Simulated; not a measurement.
**Frequency calculation of C₂H₅AlBN**

C₂H₅AlBN, computed with B3LYP/6-31G*, RKS.

The geometry was optimised with B3LYP/6-31G*.

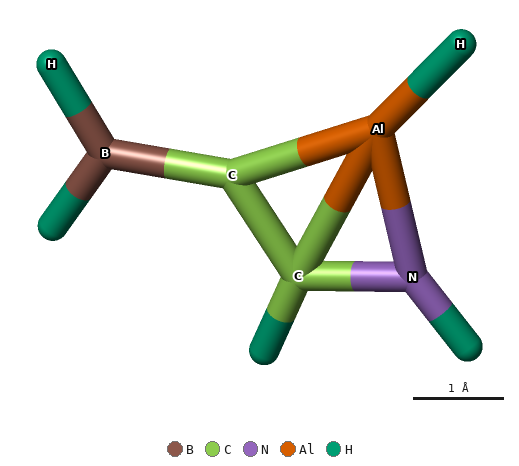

Figure 1. The structure as given in the input (stick view, seen at a tilt). Sticks mark near contacts.

**The input**
```yaml
crystal:
  periodic: [false, false, false]
  atoms:
    - symbol: B
      position_ang: [-1.259190, 0.580505, -1.427286]
    - symbol: C
      position_ang: [-0.155978, 0.238800, -0.475728]
    - symbol: C
      position_ang: [-0.323068, -0.478576, 0.712235]
    - symbol: "N"
      position_ang: [0.824817, -0.678204, 1.432369]
    - symbol: Al
      position_ang: [1.697195, 0.273045, 0.069316]
    - symbol: H
      position_ang: [-2.387019, 0.228269, -1.185012]
    - symbol: H
      position_ang: [-1.070040, 1.199960, -2.438460]
    - symbol: H
      position_ang: [-1.279057, -0.870246, 1.078788]
    - symbol: H
      position_ang: [0.802388, -1.185930, 2.304359]
    - symbol: H
      position_ang: [3.233051, 0.641277, -0.067581]
basis:
  gaussian: {orbitals: "6-31G*"}
magnetization: {spin_polarized: false}
hamiltonian: {xc: {name: B3LYP}}
phonons: {temperatures: {t_min: 298.15, t_max: 298.15, t_step: 1}}
```

Launched with:
```bash
dft run input.yaml --threads 1 --pin off --max-ram 3480MiB --events-out events.jsonl --progress --plain --runs-dir runs
```

**The program's output**
```
Functional definition: B3LYP
  name "B3LYP"
  parameter a0 = 0.2
  parameter ax = 0.72
  parameter ac = 0.81
  exchange = (1 - a0 - ax)*slater_x + ax*b88_x + a0*exact_x
  correlation = (1 - ac)*vwn_rpa_c + ac*lyp_c
997 factors; integrals over basis functions are off by at most 4.1e-4 eV
mean field evaluation 1: about -10908.8283 eV, gradient 6.2e1 eV
mean field evaluation 2: about -10875.1121 eV, gradient 1.1e2 eV
mean field evaluation 4: about -10917.7787 eV, gradient 6.8e0 eV
mean field evaluation 8: about -10917.8983 eV, gradient 4.8e-1 eV
mean field evaluation 16: about -10917.8989 eV, gradient 4.0e-5 eV
mean field -10917.89891308 eV, -401.2253846382 hartree, gradient 4.0e-5 eV, S^2 0.000000; 0 other end points of the search recorded, 0 dependent functions left out
the calculation of the forces begins
reference -10917.89918592 eV, -401.2253946648 hartree; 21, 21 occupied and 68, 68 virtual orbitals, 997 factors
these checks for a lower state are left out or cut short: stability, starts, cluster_reference, orbital_swaps, neighbouring_geometries, increment
997 factors; integrals over basis functions are off by at most 4.1e-4 eV
mean field -10917.89878507 eV, -401.2253799338 hartree, gradient 1.2e-6 eV, S^2 0.000000; 0 other end points of the search recorded, 0 dependent functions left out
[... from here on the field's lines of each further geometry are left out, up to the last ...]
the calculation of the forces begins
reference -10917.89918242 eV, -401.2253945362 hartree; 21, 21 occupied and 68, 68 virtual orbitals, 997 factors
these checks for a lower state are left out or cut short: stability, starts, cluster_reference, orbital_swaps, neighbouring_geometries, increment
997 factors; integrals over basis functions are off by at most 4.1e-4 eV
mean field -10917.89890973 eV, -401.2253845148 hartree, gradient 1.3e-6 eV, S^2 0.000000; 0 other end points of the search recorded, 0 dependent functions left out
the calculation of the forces begins
reference -10917.89918257 eV, -401.2253945414 hartree; 21, 21 occupied and 68, 68 virtual orbitals, 997 factors
Total energy: -10917.89918592 eV, -401.2253946648 hartree
Atom 0 at    -1.259190     0.580505    -1.427286 Å, force     0.000126    -0.000027     0.000043 eV/Å
Atom 1 at    -0.155978     0.238800    -0.475728 Å, force     0.000394     0.000260    -0.000303 eV/Å
Atom 2 at    -0.323068    -0.478576     0.712235 Å, force    -0.000128    -0.000277     0.000474 eV/Å
Atom 3 at     0.824817    -0.678204     1.432369 Å, force    -0.000098     0.000063    -0.000225 eV/Å
Atom 4 at     1.697195     0.273045     0.069316 Å, force    -0.000295     0.000078    -0.000174 eV/Å
Atom 5 at    -2.387019     0.228269    -1.185012 Å, force    -0.000140    -0.000021    -0.000017 eV/Å
Atom 6 at    -1.070040     1.199960    -2.438460 Å, force     0.000107     0.000052    -0.000043 eV/Å
Atom 7 at    -1.279057    -0.870246     1.078788 Å, force     0.000115    -0.000018     0.000087 eV/Å
Atom 8 at     0.802388    -1.185930     2.304359 Å, force    -0.000012    -0.000103     0.000189 eV/Å
Atom 9 at     3.233051     0.641277    -0.067581 Å, force    -0.000071    -0.000007    -0.000031 eV/Å
Dipole moment:     0.475543    -0.267921     0.619073 e Å
Vibrations: 189.06 204.91 239.51 390.14 471.38 488.10 533.29 571.02 579.88 716.27 876.92 982.96 1007.15 1071.67 1163.62 1233.30 1300.72 1368.02 1516.68 1946.26 2556.15 2628.82 3100.67 3639.24 cm⁻¹, zero-point energy 1.783868 eV
```

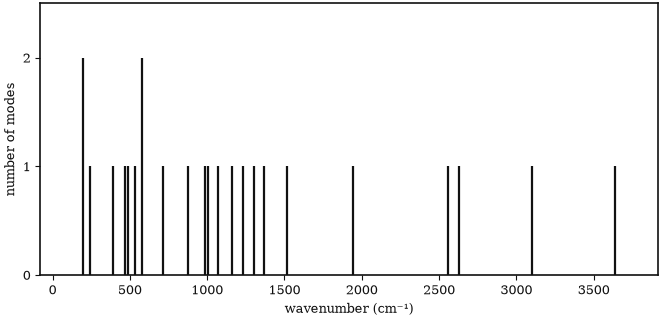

Figure 2. Harmonic vibrational wavenumbers from the force constants; neighbouring modes closer than 16 cm⁻¹ are counted in one stick. 24 modes from 189 to 3639 cm⁻¹, none imaginary.

**Results in brief**

| quantity | value |
| --- | --- |
| outcome | converged |
| total energy | −401.225395 hartree |
| basis functions | 89 |
| largest force | 0.001 eV/Å |
| zero-point energy | 0.065556 hartree |
| dipole moment | 3.96 D |
| wavenumbers, lowest and highest | 189 and 3639 cm⁻¹ |
| hardware | 1 thread of Arm Neoverse V2, 24 GiB of memory available, shared host |
| wall time | 2.6 min |
| peak memory | 0.18 GiB |
